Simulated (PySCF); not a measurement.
**Run report: C$_{6}$H$_{4}$F$_{3}$ (charge +1), excited-state calculation**

- system: C$_{6}$H$_{4}$F$_{3}$, charge +1, SMILES FC1=C(F)C(=[F+])CC=C1
- method: TDDFT CAM-B3LYP/def2-SVPD, vertical, gas phase, core orbitals frozen in the response (PySCF 2.14.0)

The geometry comes from this level: PBE0-D3(BJ)/def2-SVP.

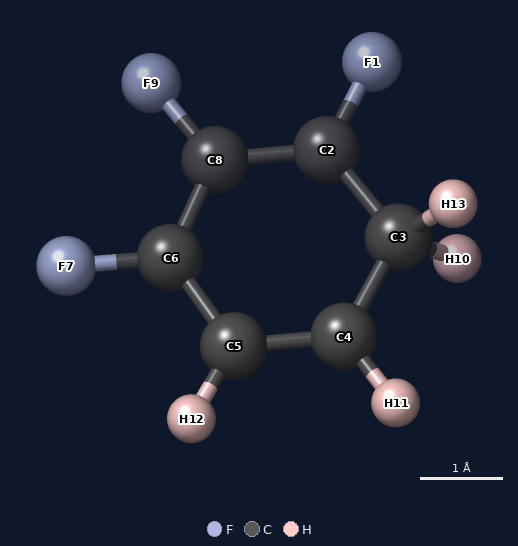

**Figure 1.** The structure as given in the input (ball-and-stick view, seen at a tilt; atoms are numbered from 1 in the order of the input). Bond lengths as drawn: C–C 1.36 to 1.47 Å, C–F 1.28 to 1.30 Å and C–H 1.09 to 1.11 Å.

Input:
```
{"job": {"kind": "uv", "xc": "CAM-B3LYP", "basis": "def2-SVPD", "nstates": 6, "ntriplets": 0}, "charge": 1, "multiplicity": 1}
F     -2.217895     1.404201     0.404445
C     -1.135900     0.749836     0.161739
C     -1.229382    -0.710803     0.057051
C      0.024254    -1.425933    -0.227912
C      1.200316    -0.763909    -0.385334
C      1.205292     0.649621    -0.270435
F      2.309642     1.283504    -0.427715
C      0.055953     1.419984     0.009834
F      0.147540     2.714592     0.108181
H     -1.687663    -1.105721     0.990659
H     -0.017104    -2.515664    -0.310845
H      2.145490    -1.267877    -0.598684
H     -1.999259    -0.967963    -0.703024
```

The first line tells a small driver script what to run in PySCF; the rest is the geometry in Å.

Run as:
```bash
OMP_NUM_THREADS=1 python <driver script> task.json out
```

The program's output:
```
coarse grid: 12256 points
cycle   1  E = -529.4474695113  dE =  2.306e+00  |g| = 8.270e-01  |ddm| = 7.547e+00
cycle   2  E = -529.3728700423  dE =  7.460e-02  |g| = 1.129e+00  |ddm| = 2.891e+00
cycle   3  E = -529.5906677901  dE = -2.178e-01  |g| = 1.076e-01  |ddm| = 1.938e+00
cycle   4  E = -529.5923500227  dE = -1.682e-03  |g| = 3.180e-02  |ddm| = 2.343e-01
cycle   5  E = -529.5925544254  dE = -2.044e-04  |g| = 1.058e-02  |ddm| = 8.446e-02
cycle   6  E = -529.5925818215  dE = -2.740e-05  |g| = 2.713e-03  |ddm| = 3.164e-02
cycle   7  E = -529.5925838892  dE = -2.068e-06  |g| = 1.084e-03  |ddm| = 8.285e-03
final grid: 123552 points
cycle   8  E = -529.6735053748  dE = -3.491e-05  |g| = 3.644e-03  |ddm| = 1.288e-01
cycle   9  E = -529.6735044251  dE =  9.497e-07  |g| = 4.552e-03  |ddm| = 1.567e-02
cycle  10  E = -529.6735079644  dE = -3.539e-06  |g| = 4.101e-04  |ddm| = 6.334e-03
cycle  11  E = -529.6735079917  dE = -2.724e-08  |g| = 1.687e-04  |ddm| = 9.755e-04
cycle  12  E = -529.6735079989  dE = -7.232e-09  |g| = 3.945e-05  |ddm| = 4.173e-04
cycle  13  E = -529.6735079993  dE = -4.356e-10  |g| = 1.541e-05  |ddm| = 9.856e-05
```

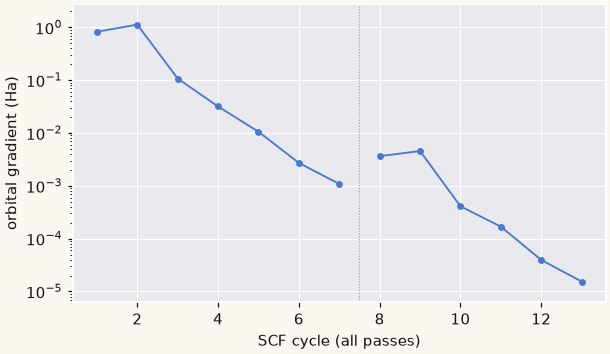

**Figure 2.** Convergence of the self-consistent field: orbital gradient against the SCF cycle. The dotted line marks the change from a coarse to the final integration grid. The first 7 cycles use a coarse grid, the final grid takes over at cycle 8, and the field converges after 13 cycles in all.

```
converged SCF energy = -529.6735079993

Static polarisability (au): isotropic 67.114, principal 39.477 77.119 84.744

Singlet excitations
state   eV       nm        f      main configurations
  1   4.0323    307.5   0.11811   H->L 0.98
  2   5.6895    217.9   0.12852   H-1->L 0.86, H->L+1 0.12
  3   6.1533    201.5   0.00005   H-2->L 0.86, H-3->L 0.11
  4   6.3728    194.6   0.00178   H-3->L 0.86, H-2->L 0.10
  5   7.1634    173.1   0.00311   H-4->L 0.96
  6   7.1979    172.3   0.48351   H->L+1 0.84, H-1->L 0.11
```

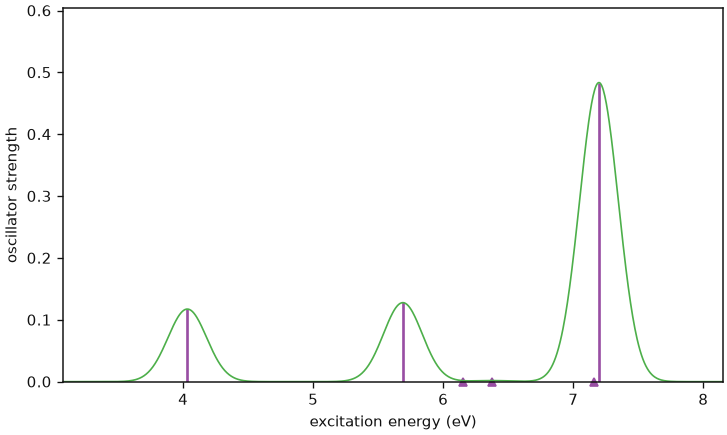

**Figure 3.** Computed excitations as sticks (degenerate states added up, dark ones marked on the axis), with a Gaussian envelope of 0.35 eV full width at half maximum, scaled to the tallest. Of the 6 states the lowest lies at 4.03 eV (f = 0.118); the strongest line is at 7.20 eV, or 172 nm (f = 0.484).

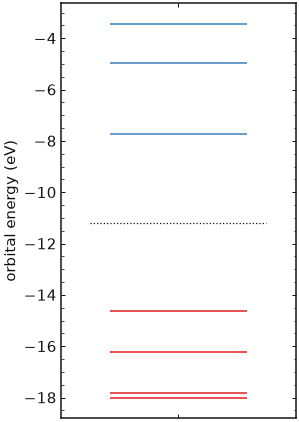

**Figure 4.** Orbital energies near the frontier; the dotted line parts filled from empty levels, and levels within 0.02 eV of each other stand side by side. Highest filled −14.64 eV, lowest empty −7.73 eV, 6.91 eV apart.

Results in brief:

- outcome: converged
- total energy: −529.673508 hartree
- HOMO: −14.64 eV
- LUMO: −7.73 eV
- mean polarisability: 67.11 a.u.
- lowest excitation: 4.03 eV
- hardware: 1 CPU thread, shared host
- wall time: 41 s
- peak memory: 1 GiB

Hardware: one thread of Arm Neoverse V2. The machine was shared with other jobs.
